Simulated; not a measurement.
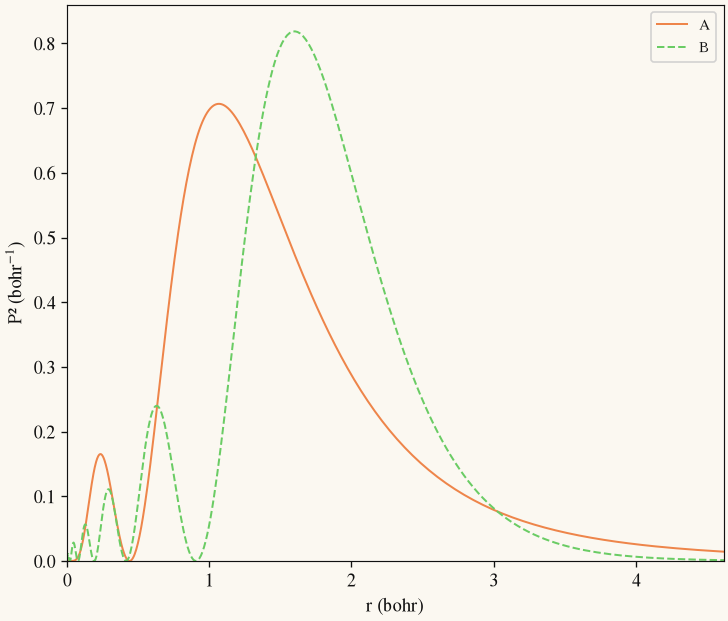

The radial probability densities P² of 6s up and 5f up. A is 5f up; B is 6s up. 5f up: outer maximum at 1.07 bohr, ⟨r⟩ = 1.63 bohr, 1 node, eigenvalue −1.06 eV; 6s up: outer maximum at 1.60 bohr, ⟨r⟩ = 1.78 bohr, 5 nodes, eigenvalue −28.9 eV. The innermost lobes are too small to be seen at this scale.

**Atomic calculation, with input and output: Pa**

System: the neutral protactinium atom in the configuration [Rn] 5f4 7s1 (high spin).
Method: non-relativistic Kohn-Sham, PBE, spin-polarised, spherical densities, point nucleus (the in-house radial solver).

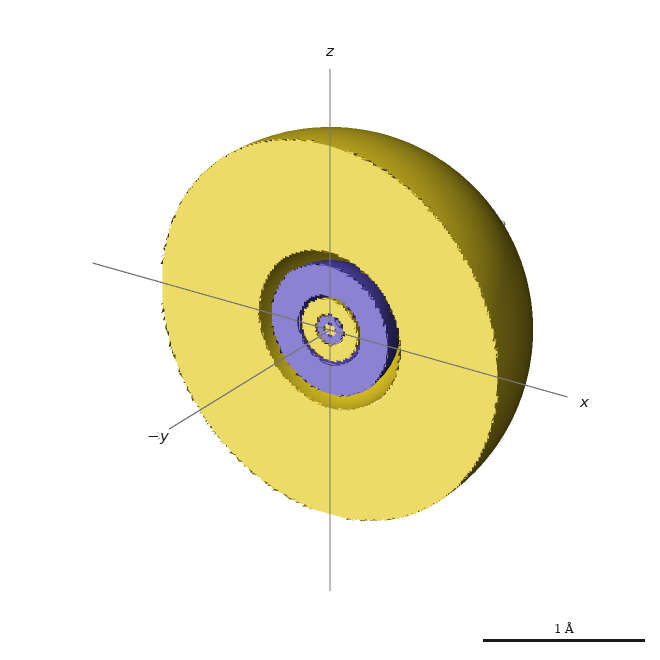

The 6s orbital of down spin. The radial function comes from the spherical calculation and is multiplied by a real spherical harmonic; the overall sign is chosen so that the largest lobe of P(r) is positive. The surface of constant |ψ| that holds about 85 % of the electron is drawn, yellow where ψ is positive and blue where it is negative, with the half in front of the xz plane cut away and the cut face painted. It has no angular node and 5 radial nodes, at r = 0.0211, 0.0780, 0.192, 0.416 and 0.905 bohr. The outermost maximum of P² lies at 1.61 bohr, ⟨r⟩ = 1.79 bohr, 90 % of the charge lies within 2.56 bohr, and the eigenvalue is −27.1 eV, with 1 electron in the shell for this spin.

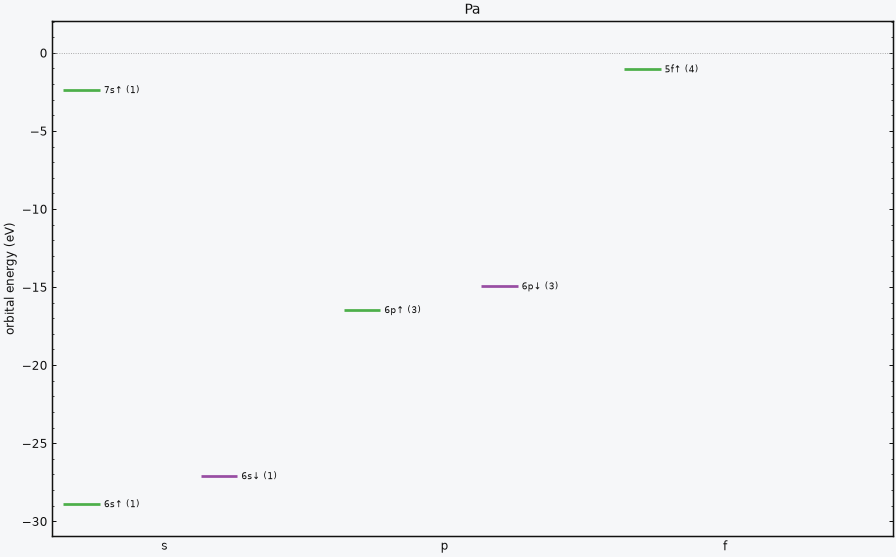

The outer levels are drawn (occupations in brackets, up spins at the left of each column and down spins at the right). The highest occupied level is 5f up at −1.06 eV. From the top down the occupied levels run 5f up (−1.06 eV), 7s up (−2.39 eV), 6p down (−15.0 eV), 6p up (−16.5 eV), 6s down (−27.1 eV), 6s up (−28.9 eV). The largest exchange splitting (down less up) among the shells drawn in both spins is that of 6s, 1.79 eV.

These pictures come from the run below.

## Input
```
Z 91
configuration [Rn] 5f4 7s1
relativity non-relativistic
functional pbe,pbe
spin polarised
nucleus point
```

Energies in input and log are in hartree, lengths in bohr.

## The program's output
```
1s      1   1.0000       -3608.11879102
2s      1   1.0000        -623.74352316
2p      1   3.0000        -603.18686721
3s      1   1.0000        -156.10258452
3p      1   3.0000        -146.07802832
3d      1   5.0000        -127.35395114
4s      1   1.0000         -38.68806688
4p      1   3.0000         -34.08599456
4d      1   5.0000         -25.51563633
4f      1   7.0000         -13.66951234
5s      1   1.0000          -8.08456669
5p      1   3.0000          -6.33297613
5d      1   5.0000          -3.29680393
5f      1   4.0000          -0.03912663
6s      1   1.0000          -1.06259967
6p      1   3.0000          -0.60583662
7s      1   1.0000          -0.08801293
1s      2   1.0000       -3608.11873574
2s      2   1.0000        -623.74282831
2p      2   3.0000        -603.18653137
3s      2   1.0000        -156.08845315
3p      2   3.0000        -146.06512382
3d      2   5.0000        -127.34466837
4s      2   1.0000         -38.68283255
4p      2   3.0000         -34.08038945
4d      2   5.0000         -25.50879893
4f      2   7.0000         -13.65843486
5s      2   1.0000          -8.03019978
5p      2   3.0000          -6.27391199
5d      2   5.0000          -3.22754334
5f      2   0.0000           0.00027066
6s      2   1.0000          -0.99664486
6p      2   3.0000          -0.54996133
7s      2   0.0000          -0.05077735
Etot -25011.360543680057
Ekin 25006.233870868742
Encl -59368.89770894655
Eh 9779.403643999678
Exc -428.10034960193286
err 1.0393226730752982e-08
it 16
```

## Orbitals

| orbital | occupation | energy (eV) | ⟨r⟩ (bohr) | outer maximum (bohr) |
| --- | --- | --- | --- | --- |
| 1s up | 1 | −98181.9 | 0.01662 | 0.0110 |
| 1s down | 1 | −98181.9 | 0.01662 | 0.0110 |
| 2s up | 1 | −16972.9 | 0.06959 | 0.0597 |
| 2s down | 1 | −16972.9 | 0.06959 | 0.0597 |
| 2p up | 3 | −16413.6 | 0.05869 | 0.0462 |
| 2p down | 3 | −16413.5 | 0.05869 | 0.0462 |
| 3s up | 1 | −4247.8 | 0.1734 | 0.162 |
| 3s down | 1 | −4247.4 | 0.1734 | 0.162 |
| 3p up | 3 | −3975.0 | 0.1645 | 0.151 |
| 3p down | 3 | −3974.6 | 0.1645 | 0.151 |
| 3d up | 5 | −3465.5 | 0.1426 | 0.118 |
| 3d down | 5 | −3465.2 | 0.1426 | 0.118 |
| 4s up | 1 | −1052.8 | 0.3710 | 0.353 |
| 4s down | 1 | −1052.6 | 0.3710 | 0.353 |
| 4p up | 3 | −927.527 | 0.3707 | 0.350 |
| 4p down | 3 | −927.375 | 0.3707 | 0.350 |
| 4d up | 5 | −694.316 | 0.3676 | 0.338 |
| 4d down | 5 | −694.130 | 0.3676 | 0.338 |
| 4f up | 7 | −371.966 | 0.3561 | 0.288 |
| 4f down | 7 | −371.665 | 0.3561 | 0.288 |
| 5s up | 1 | −219.992 | 0.7732 | 0.731 |
| 5s down | 1 | −218.513 | 0.7716 | 0.730 |
| 5p up | 3 | −172.329 | 0.8087 | 0.755 |
| 5p down | 3 | −170.722 | 0.8067 | 0.754 |
| 5d up | 5 | −89.711 | 0.9090 | 0.818 |
| 5d down | 5 | −87.826 | 0.9062 | 0.816 |
| 6s up | 1 | −28.915 | 1.775 | 1.60 |
| 6s down | 1 | −27.120 | 1.793 | 1.61 |
| 6p up | 3 | −16.486 | 2.038 | 1.78 |
| 6p down | 3 | −14.965 | 2.067 | 1.79 |
| 7s up | 1 | −2.395 | 5.481 | 4.67 |
| 5f up | 4 | −1.065 | 1.627 | 1.07 |

## Key numbers

| quantity | value |
| --- | --- |
| outcome | converged |
| total energy | −25011.3605 hartree |
| kinetic energy | 25006.2339 hartree |
| electron–nucleus energy | −59368.8977 hartree |
| Hartree energy | 9779.4036 hartree |
| exchange–correlation energy | −428.100350 hartree |
| radius at density 0.001 e/bohr³ | 4.93 bohr |
| SCF iterations | 16 |
| hardware | 1 CPU thread, shared host |

## Remarks

Relativity is left out, which matters for an atom this heavy.

Timing: the run behind this took 0.22 s (wall time) on one thread (processor not recorded).
